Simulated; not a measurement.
# LaBi: what a guessed cell relaxes into

Aim: relax a trial structure of LaBi and see where it ends, then test the end with a random kick.

Method: DFT PBE, scalar-relativistic, plane waves, PAW.

**1. The starting structure**

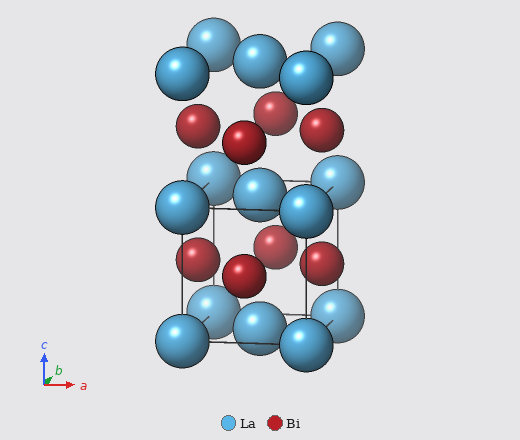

Start, viewed slightly off an axis; lanthanum blue, bismuth red. 1×1×2 cells are drawn. Atoms on the faces are drawn again on the opposite ones. The cell drawn here is the conventional one.

Structure file:

```xyz
2
Lattice="2.2398 -3.0454 0.0000 2.2398 3.0454 0.0000 0.0000 0.0000 4.8212" Properties=species:S:1:pos:R:3 pbc="T T T"
La    0.0000    0.0000    0.0000
Bi    2.2398    0.0000    2.4106
```

Recipe of the guess: random cell by space group and Wyckoff sites (Cmmm, No. 65). Its size is a rough estimate.

**2. Probe: one point on a coarse mesh**

Contents of input.yaml:

```yaml
crystal:
  lattice:
    - [2.23976752, -3.04538659, 0.0]
    - [2.23976752, 3.04538659, 0.0]
    - [0.0, 0.0, 4.82121762]
  atoms:
    - { symbol: La, position: [0.0, 0.0, 0.0] }
    - { symbol: Bi, position: [0.5, 0.5, 0.5] }
basis:
  ecutwfc: 420
kpoints:
  mp_grid: { grid: [6, 6, 4] }
hamiltonian:
  xc: pbe
scf:
  occupations: { method: gaussian, width: 0.1 }
  lower_state_search: "off"
output:
  forces: true
  stress: true
  eigenvalues: true
```

On the command line:

```sh
> dft run input.yaml --threads 1 --pin off --max-ram 2560MiB --backend cpu --events-out ev --progress --plain --runs-dir out
```

The log of the run (excerpt; [...] marks lines left out):

```text
[...]
SCF converged after 6 iterations
Free energy (F): -18648.198171 eV
[...]
E sigma→0 (E₀):  -18648.194629 eV
Entropy (-TS):   -0.007084 eV (-3.542 meV/atom)
Fermi energy:    11.851693 eV
[...]
--- Forces (eV/Å), atoms counted from 1 ---
  atom   1  La    -0.00000000     0.00000000     0.00000000
  atom   2  Bi     0.00000000     0.00000000     0.00000000
[...]
--- Stress (GPa, compression-positive) ---
        5.106967       0.000000       0.000000
        0.000000       1.395063       0.000000
        0.000000       0.000000      -2.808225
  P = ⅓ Tr σ = 1.2313 GPa (12.313 kbar)
--- Band table (eV; the first three rows and the last of 39) ---
  k-point 0: bands = ["-21.1966", "-10.5204", "-10.5122", "-10.4730", "-10.4571", "-10.4145", "-4.9626", "-4.6410", "-4.4780", "0.4385", "10.6242", "10.6733", "11.8162", "12.5815", "12.7817", "13.3564", "13.5202"]
[...]
```

Run time: 2.5 s. Hardware: 1 thread of Arm Neoverse V2, shared host; peak memory 0.35 GiB.

The probe gives pressure 1.2 GPa, largest force 0.00 eV/Å, gap on this mesh none (metal). A cheap, loose relaxation comes first.

**3. Rough relaxation on the coarse mesh**

Changes to input.yaml since step 2:

```diff
@@ -21 +21,6 @@
   eigenvalues: true
+relax:
+  adjacent_minimum: "off"
+  f_tol: 0.04
+  max_steps: 70
+  cell: { stress_tol: 0.4 }
```

On the command line:

```sh
> dft run input.yaml --threads 1 --pin off --max-ram 2560MiB --backend cpu --events-out ev --progress --plain --runs-dir out
```

The log of the run:

```text
Warning: RAYON_NUM_THREADS=1 ignored (pool sized by the plan → 1); use --threads N
Engine: dft, aarch64-unknown-linux-gnu
Pseudopotentials: kind: paw
Pseudopotential: La, paw, valence charge 11, recommended cutoff 420 eV (normal), La.paw
Pseudopotential: Bi, paw, valence charge 15, recommended cutoff 420 eV (normal), Bi.paw
Functional definition: PBE
  parameter kappa = 0.804
  parameter beta = 0.06672455060314922
  exchange = pbe_x(kappa = kappa, mu = beta*pi^2/3)
  correlation = pbe_c(beta = beta)
Crystal: 2 atoms, lattice volume = 65.771 Å³
Basis set: ecut = 420 eV, 1269 PW (Γ), exchange–correlation on 54×54×72 points (8 copies of the dense FFT grid, shifted against one another)
Bands: 17, of which v1, the nominal top of the filled ones, is band 13 counted from 1 (12 counted from 0)
Symmetry: 8 space group operations
Space group: Cmmm (ITA 65), of the structure as read, at distance tolerance 4.0e-5 Å
k-points: 39 of 144
Non-local potential: La, projectors of the file, l = 0: 3, l = 1: 2, l = 2: 2, l = 3: 3
Non-local potential: Bi, projectors of the file, l = 0: 2, l = 1: 2, l = 2: 2, l = 3: 2
PAW form: soft (Blöchl's): semilocal exchange-correlation on the pseudo side does not see the compensation charge
PAW one-centre angular grid: La, 590 points (default); XC on 64 Gauss nodes
PAW one-centre angular grid: Bi, 590 points (default); XC on 64 Gauss nodes
Initial density: superposition of atomic densities (neutral atoms: chi_scale 0, normalization atom), corrected by the library's trained network
Initial wavefunctions: pseudopotential atomic-orbital guess
Functional: x = pbe(κ = 0.804, μ = 0.2195149727645171), c = pbe(β = 0.06672455060314922)
SCF iter   1: F=—  HF=-18648.198010 eV  |F-HF|=—  |Δ(HF+E_count)|=         —  Δρ=2.21e-3  dr2=3.68e-3  ethr=1.77e-3  ⟨swp⟩=4.1  Hψ=2769  notcnv=0
preconditioner: auto → Kerker (q_TF=auto, 2.337 Å⁻¹)  [metal: Δε(μ)=0.048 eV  Ē_g=16.105 eV  σ=0.100 eV  W_gap=0.26  n_scr=16 (ndim 8)  ℏωp=22.4 eV  f_vac=0.000  D(μ)=1.38/eV (n_scr^D=6)]
SCF iter   2: F=—  HF=-18648.198207 eV  |F-HF|=—  |Δ(HF+E_count)|=   1.97e-4  Δρ=1.30e-3  dr2=1.30e-3  ethr=1.42e-5  ⟨swp⟩=2.1  Hψ=1463  notcnv=0
SCF iter   3: F=—  HF=-18648.198221 eV  |F-HF|=—  |Δ(HF+E_count)|=   1.49e-5  Δρ=3.09e-4  dr2=1.27e-4  ethr=5.01e-6  ⟨swp⟩=2.8  Hψ=1184  notcnv=0
SCF iter   4: F=—  HF=-18648.198202 eV  |F-HF|=—  |Δ(HF+E_count)|=   1.96e-5  Δρ=1.35e-4  dr2=1.33e-5  ethr=4.89e-7  ⟨swp⟩=2.0  Hψ=813  notcnv=0
SCF iter   5: F=—  HF=-18648.198171 eV  |F-HF|=—  |Δ(HF+E_count)|=   3.10e-5  Δρ=2.53e-5  dr2=4.59e-7  ethr=5.11e-8  ⟨swp⟩=2.1  Hψ=1084  notcnv=0
SCF iter   6: F=-18648.198171 eV  HF=-18648.198171 eV  |F-HF|=2.03e-9  |Δ(HF+E_count)|=   9.69e-8  Δρ=6.92e-6  dr2=3.73e-8  ethr=3.85e-10  ⟨swp⟩=7.0  Hψ=3570  notcnv=0
SCF 1 converged in 6 iterations: F = -18648.198171 eV  dr2 = 3.73e-8
relax step   1: F+E_penalty+E_count = -18648.19817096 eV  Δ(F+E_penalty+E_count) = +0.000e0 eV  max|allowed force component| = 1.972e-31 eV/Å  Δτ_max = 0.0000 Å  P = +1.231 GPa  Ω = 65.771 Å³  (6 SCF iters, dr2 threshold 1.00e-7 eV, accepted)
Crystal: 2 atoms, lattice volume = 67.301 Å³
Basis set: ecut = 420 eV, 1303 PW (Γ), exchange–correlation on 54×54×72 points (8 copies of the dense FFT grid, shifted against one another)
Initial density: handed on by an earlier stage of this run
Initial wavefunctions: those handed on with the density
iter 1 solved again at ethr=1.37e-4 eV; its pass at ethr=3.10e-3 eV (dr2=3.57e-2 eV) is discarded
SCF iter   1: F=—  HF=-18648.327512 eV  |F-HF|=—  |Δ(HF+E_count)|=         —  Δρ=4.07e-3  dr2=3.68e-2  ethr=1.37e-4  ⟨swp⟩=2.0  Hψ=6156  notcnv=0
preconditioner: auto → Kerker (q_TF=auto, 2.328 Å⁻¹)  [metal: Δε(μ)=0.093 eV  Ē_g=5.301 eV  σ=0.100 eV  W_gap=0.49  n_scr=16 (ndim 8)  ℏωp=12.8 eV  f_vac=0.000  D(μ)=0.78/eV (n_scr^D=2)]
SCF iter   2: F=—  HF=-18648.321461 eV  |F-HF|=—  |Δ(HF+E_count)|=   6.05e-3  Δρ=2.43e-3  dr2=1.30e-2  ethr=1.37e-4  ⟨swp⟩=2.1  Hψ=814  notcnv=0
SCF iter   3: F=—  HF=-18648.318163 eV  |F-HF|=—  |Δ(HF+E_count)|=   3.30e-3  Δρ=4.33e-4  dr2=3.26e-4  ethr=4.99e-5  ⟨swp⟩=2.1  Hψ=867  notcnv=0
SCF iter   4: F=—  HF=-18648.318096 eV  |F-HF|=—  |Δ(HF+E_count)|=   6.78e-5  Δρ=1.64e-4  dr2=3.55e-5  ethr=1.26e-6  ⟨swp⟩=2.2  Hψ=1057  notcnv=0
SCF iter   5: F=—  HF=-18648.318085 eV  |F-HF|=—  |Δ(HF+E_count)|=   1.02e-5  Δρ=4.19e-5  dr2=1.86e-6  ethr=1.37e-7  ⟨swp⟩=2.2  Hψ=910  notcnv=0
SCF iter   6: F=-18648.318085 eV  HF=-18648.318085 eV  |F-HF|=2.97e-8  |Δ(HF+E_count)|=   7.35e-8  Δρ=1.37e-5  dr2=1.64e-7  ethr=7.69e-10  ⟨swp⟩=9.0  Hψ=4240  notcnv=0
SCF 2 converged in 6 iterations: F = -18648.318085 eV  dr2 = 1.64e-7
relax step   2: F+E_penalty+E_count = -18648.31808535 eV  Δ(F+E_penalty+E_count) = -1.199e-1 eV  max|allowed force component| = 2.303e-29 eV/Å  Δτ_max = 0.0000 Å  P = +0.037 GPa  Ω = 67.301 Å³  energy of the carried Pulay correction = -1.543e-4 eV  (6 SCF iters, dr2 threshold 2.00e-7 eV, accepted)
Crystal: 2 atoms, lattice volume = 66.636 Å³
Basis set: ecut = 420 eV, 1305 PW (Γ), exchange–correlation on 54×54×72 points (8 copies of the dense FFT grid, shifted against one another)
iter 1 solved again at ethr=5.95e-5 eV; its pass at ethr=3.10e-3 eV (dr2=1.55e-2 eV) is discarded
SCF iter   1: F=—  HF=-18648.385363 eV  |F-HF|=—  |Δ(HF+E_count)|=         —  Δρ=3.36e-3  dr2=1.51e-2  ethr=5.95e-5  ⟨swp⟩=2.2  Hψ=6593  notcnv=0
preconditioner: auto → Kerker (q_TF=auto, 2.332 Å⁻¹)  [metal: Δε(μ)=0.032 eV  Ē_g=5.285 eV  σ=0.100 eV  W_gap=0.18  n_scr=16 (ndim 8)  ℏωp=12.9 eV  f_vac=0.000  D(μ)=0.95/eV (n_scr^D=2)]
SCF iter   2: F=—  HF=-18648.383109 eV  |F-HF|=—  |Δ(HF+E_count)|=   2.25e-3  Δρ=2.10e-3  dr2=6.35e-3  ethr=5.80e-5  ⟨swp⟩=1.2  Hψ=674  notcnv=0
SCF iter   3: F=—  HF=-18648.381742 eV  |F-HF|=—  |Δ(HF+E_count)|=   1.37e-3  Δρ=3.57e-4  dr2=9.38e-5  ethr=2.44e-5  ⟨swp⟩=2.1  Hψ=848  notcnv=0
SCF iter   4: F=—  HF=-18648.381798 eV  |F-HF|=—  |Δ(HF+E_count)|=   5.61e-5  Δρ=1.25e-4  dr2=3.06e-5  ethr=3.61e-7  ⟨swp⟩=2.0  Hψ=1162  notcnv=0
SCF iter   5: F=—  HF=-18648.381791 eV  |F-HF|=—  |Δ(HF+E_count)|=   6.83e-6  Δρ=3.68e-5  dr2=2.06e-6  ethr=1.18e-7  ⟨swp⟩=2.1  Hψ=807  notcnv=0
SCF iter   6: F=—  HF=-18648.381791 eV  |F-HF|=—  |Δ(HF+E_count)|=   2.05e-7  Δρ=1.34e-5  dr2=2.93e-7  ethr=7.93e-9  ⟨swp⟩=2.2  Hψ=1111  notcnv=0
SCF iter   7: F=-18648.381791 eV  HF=-18648.381791 eV  |F-HF|=1.82e-11  |Δ(HF+E_count)|=   2.42e-8  Δρ=3.53e-6  dr2=1.21e-8  ethr=7.69e-10  ⟨swp⟩=7.9  Hψ=3887  notcnv=0
SCF 3 converged in 7 iterations: F = -18648.381791 eV  dr2 = 1.21e-8
relax step   3: F+E_penalty+E_count = -18648.38179112 eV  Δ(F+E_penalty+E_count) = -6.371e-2 eV  max|allowed force component| = 3.742e-28 eV/Å  Δτ_max = 0.0000 Å  P = +0.723 GPa  Ω = 66.636 Å³  energy of the carried Pulay correction = -8.235e-5 eV  (7 SCF iters, dr2 threshold 2.00e-7 eV, accepted)
Crystal: 2 atoms, lattice volume = 67.487 Å³
iter 1 solved again at ethr=2.76e-5 eV; its pass at ethr=3.10e-3 eV (dr2=7.19e-3 eV) is discarded
SCF iter   1: F=—  HF=-18648.393351 eV  |F-HF|=—  |Δ(HF+E_count)|=         —  Δρ=2.09e-3  dr2=7.30e-3  ethr=2.76e-5  ⟨swp⟩=2.3  Hψ=6537  notcnv=0
preconditioner: auto → Kerker (q_TF=auto, 2.327 Å⁻¹)  [metal: Δε(μ)=0.065 eV  Ē_g=5.226 eV  σ=0.100 eV  W_gap=0.34  n_scr=16 (ndim 8)  ℏωp=12.8 eV  f_vac=0.000  D(μ)=1.12/eV (n_scr^D=6)]
SCF iter   2: F=—  HF=-18648.392080 eV  |F-HF|=—  |Δ(HF+E_count)|=   1.27e-3  Δρ=1.28e-3  dr2=2.75e-3  ethr=2.76e-5  ⟨swp⟩=1.6  Hψ=693  notcnv=0
SCF iter   3: F=—  HF=-18648.391487 eV  |F-HF|=—  |Δ(HF+E_count)|=   5.94e-4  Δρ=2.38e-4  dr2=7.28e-5  ethr=1.06e-5  ⟨swp⟩=2.0  Hψ=822  notcnv=0
SCF iter   4: F=—  HF=-18648.391535 eV  |F-HF|=—  |Δ(HF+E_count)|=   4.80e-5  Δρ=1.04e-4  dr2=1.78e-5  ethr=2.80e-7  ⟨swp⟩=2.1  Hψ=1164  notcnv=0
SCF iter   5: F=—  HF=-18648.391531 eV  |F-HF|=—  |Δ(HF+E_count)|=   3.69e-6  Δρ=2.84e-5  dr2=9.98e-7  ethr=6.86e-8  ⟨swp⟩=2.1  Hψ=808  notcnv=0
SCF iter   6: F=-18648.391531 eV  HF=-18648.391531 eV  |F-HF|=2.24e-8  |Δ(HF+E_count)|=   6.64e-8  Δρ=8.26e-6  dr2=7.71e-8  ethr=7.69e-10  ⟨swp⟩=9.3  Hψ=4329  notcnv=0
SCF 4 converged in 6 iterations: F = -18648.391531 eV  dr2 = 7.71e-8
relax step   4: F+E_penalty+E_count = -18648.39153084 eV  Δ(F+E_penalty+E_count) = -9.740e-3 eV  max|allowed force component| = 2.383e-29 eV/Å  Δτ_max = 0.0000 Å  P = -0.274 GPa  Ω = 67.487 Å³  energy of the carried Pulay correction = -1.628e-4 eV  (6 SCF iters, dr2 threshold 2.00e-7 eV, accepted)
Basis set: ecut = 420 eV, 1305 PW (Γ), exchange–correlation on 54×54×60 points (8 copies of the dense FFT grid, shifted against one another)
Initial wavefunctions: pseudopotential atomic-orbital guess (no wavefunctions were taken with the density)
iter 1 solved again at ethr=2.79e-7 eV; its pass at ethr=3.10e-3 eV (dr2=7.24e-5 eV) is discarded
SCF iter   1: F=—  HF=-18648.391262 eV  |F-HF|=—  |Δ(HF+E_count)|=         —  Δρ=7.43e-4  dr2=1.16e-5  ethr=2.79e-7  ⟨swp⟩=3.3  Hψ=4992  notcnv=0
preconditioner: auto → Kerker (q_TF=auto, 2.327 Å⁻¹)  [metal: Δε(μ)=0.026 eV  Ē_g=5.193 eV  σ=0.100 eV  W_gap=0.15  n_scr=16 (ndim 8)  ℏωp=12.8 eV  f_vac=0.000  D(μ)=1.15/eV (n_scr^D=6)]
SCF iter   2: F=—  HF=-18648.392725 eV  |F-HF|=—  |Δ(HF+E_count)|=   1.46e-3  Δρ=3.77e-4  dr2=2.94e-6  ethr=4.45e-8  ⟨swp⟩=1.9  Hψ=746  notcnv=0
SCF iter   3: F=—  HF=-18648.393203 eV  |F-HF|=—  |Δ(HF+E_count)|=   4.78e-4  Δρ=9.21e-6  dr2=1.61e-8  ethr=1.13e-8  ⟨swp⟩=2.4  Hψ=1011  notcnv=0
SCF iter   4: F=—  HF=-18648.393203 eV  |F-HF|=—  |Δ(HF+E_count)|=   1.92e-7  Δρ=1.93e-6  dr2=3.43e-9  ethr=4.92e-12  ⟨swp⟩=6.3  Hψ=3403  notcnv=0
SCF iter   5: F=-18648.393203 eV  HF=-18648.393203 eV  |F-HF|=9.82e-11  |Δ(HF+E_count)|=   1.96e-9  Δρ=5.28e-7  dr2=3.84e-10  ethr=4.92e-12  ⟨swp⟩=5.1  Hψ=2526  notcnv=0
SCF 5 converged in 5 iterations: F = -18648.393203 eV  dr2 = 3.84e-10
relax step   5: F+E_penalty+E_count = -18648.39320333 eV  Δ(F+E_penalty+E_count) = -1.672e-3 eV  max|allowed force component| = 1.888e-29 eV/Å  Δτ_max = 0.0000 Å  P = -0.214 GPa  Ω = 67.487 Å³  stress off target by 2.47e-1 GPa  SCF on the basis re-selected at this cell (its energy is not comparable with the rows above)  (5 SCF iters)
basis re-selected at this cell: Δ(F+E_penalty+E_count) = -1.672e-3 eV, ΔP = +0.061 GPa vs the last step (what re-selecting the basis moved, of the pressure what is left beyond the Pulay correction that the steps carried, after the strain that the cell walked since its last selection, with what the two solves' SCF thresholds leave and, on support functions, any second-order correction that the steps lacked; it is no measure of the basis error at this ecutwfc). The dense FFT grid was sized anew with the basis: this SCF ran on 27×27×30 points, the steps before it on 27×27×36, so part of this shift can come from that change (see relax.cell in the input reference). This SCF's stress stands 2.47e-1 GPa from its target on what of the cell is left free (relax.cell.stress_tol is 4.00e-1 GPa) and its largest allowed force component is 1.89e-29 eV/Å (relax.f_tol is 4.00e-2 eV/Å): within both
SCF converged after 5 iterations
Free energy (F): -18648.393203 eV
Harris-Foulkes:  -18648.393203 eV  (|F-HF|=9.82e-11)
Internal energy: -18648.387434 eV  (E = F + TS)
E sigma→0 (E₀):  -18648.390319 eV
Entropy (-TS):   -0.005769 eV (-2.885 meV/atom)
Fermi energy:    11.510548 eV
--- Per-component energies (eV) ---
  E_band       = -122.522940
  E_kinetic    = 495.188677
  E_local      = -1828.918880  (includes V_loc(G=0)·N_el)
  E_nonlocal   = 653.920216
  E_hartree    = 599.573292
  E_xc         = -289.970107
  E_vxc        = -291.227862  (∫ρ·V_xc dr)
  E_paw        = -16080.597213  (= ΣΔE_a)
  E_vpaw       = -350.631235  (= ΣTr[D̂ρ^β])
  E_aug_tail   = -0.000439  (compensation charges beyond the density's cutoff)
  E_ewald      = -2197.582980
  E_smearing   = -0.005769  (= −TS)
  E_closure    = -0.000000  (closes the sum)
  Σ components = -18648.393203   (vs F -18648.393203, Δ=0.00e0)
--- Forces (eV/Å), atoms counted from 1 ---
  atom   1  La    -0.00000000    -0.00000000     0.00000000
  atom   2  Bi     0.00000000    -0.00000000     0.00000000
  max |Σ_I F_I| component: 4.35e-29 eV/Å
--- Stress (GPa, compression-positive) ---
       -0.221727      -0.000000       0.000000
       -0.000000      -0.172345      -0.000000
        0.000000      -0.000000      -0.247299
  P = ⅓ Tr σ = -0.2138 GPa (-2.138 kbar)
--- Band table (eV; the first three rows and the last of 39) ---
  k-point 0: bands = ["-21.6539", "-10.7555", "-10.7404", "-10.7187", "-10.6936", "-10.6630", "-5.2912", "-5.2085", "-5.1010", "0.3186", "10.7302", "10.9935", "11.0962", "11.8086", "11.9844", "12.9228", "13.0186"]
  k-point 1: bands = ["-21.6478", "-10.7539", "-10.7400", "-10.7209", "-10.7034", "-10.6586", "-5.4591", "-5.1704", "-5.0921", "0.7318", "8.5861", "10.9376", "11.2392", "12.0859", "12.2447", "12.8541", "12.9850"]
  k-point 2: bands = ["-21.6418", "-10.7527", "-10.7397", "-10.7231", "-10.7131", "-10.6537", "-5.6138", "-5.1321", "-5.0832", "1.1906", "7.3754", "10.3295", "11.4106", "12.1666", "12.7593", "12.8376", "12.8833"]
  k-point 38: bands = ["-21.5751", "-10.7710", "-10.7448", "-10.7281", "-10.6776", "-10.6439", "-5.5620", "-5.4209", "-5.3539", "1.9431", "7.7917", "8.0990", "8.3139", "12.9134", "12.9727", "12.9874", "13.1556"]
--- Relaxed structure (4 steps of the walk, 4 accepted, 1 SCFs on fresh bases) ---
  F+E_penalty+E_count = -18648.39320333 eV   max|allowed force component| = 1.888e-29 eV/Å   (the final SCF, on the basis selected at the relaxed cell)
  cell:  # Å, volume = 67.4874 Å³
    - [2.5154420155142865, -3.065512153445326, 0.0]
    - [2.5154420155142865, 3.065512153445326, 0.0]
    - [0.0, 0.0, 4.375981862623148]
  atoms:
    - { symbol: La, position: [4.0306846731642796e-36, 4.0306846731642796e-36, 0.0] }
    - { symbol: Bi, position: [0.5, 0.5, 0.5] }
```

Wall time 16 s (1 thread of Arm Neoverse V2, shared host); peak memory 0.37 GiB.

Relaxation path:

| step | E - E(step 1) (eV/cell) | largest force component (eV/Å) | pressure (GPa) | volume (Å³) |
| --- | --- | --- | --- | --- |
| 1 | 0.0000 | 0.0000 | 1.23 | 65.77 |
| 2 | -0.1199 | 0.0000 | 0.04 | 67.30 |
| 3 | -0.1836 | 0.0000 | 0.72 | 66.64 |
| 4 | -0.1934 | 0.0000 | -0.27 | 67.49 |
| 5 | -0.1950 | 0.0000 | -0.21 | 67.49 |

Step 1 is the start. Step 5 repeats the geometry before it on a plane-wave basis chosen anew for that cell, so its energy need not be comparable with the rows above.

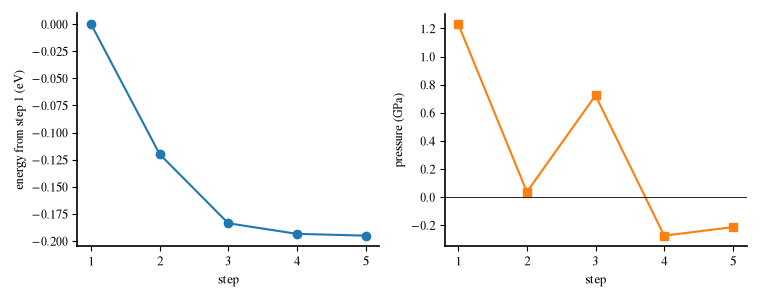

Energy and pressure along the relaxation.

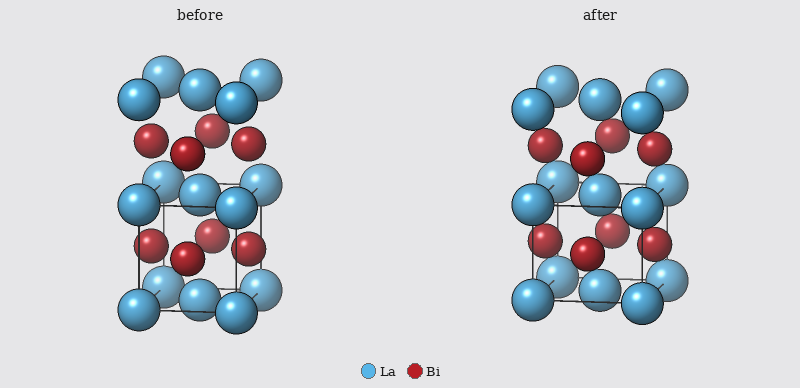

The structure before (left) and after (right) the relaxation, drawn at the same scale.

Lengths and angles in the start's conventional setting:

|  | before | after | change |
| --- | --- | --- | --- |
| a (Å) | 4.480 | 5.031 | +12.3 % |
| b (Å) | 6.091 | 6.131 | +0.7 % |
| c (Å) | 4.821 | 4.376 | -9.2 % |
| volume (Å³/atom) | 32.89 | 33.74 | +2.6 % |
| shortest distance (Å) | 3.291 | 3.334 | +1.3 % |
| space group (0.01 Å) | Cmmm | Cmmm | same |

Forces and stress were held to the start's 8 operations: a distortion of lower symmetry was not tested.

[end of part 1 of 4]
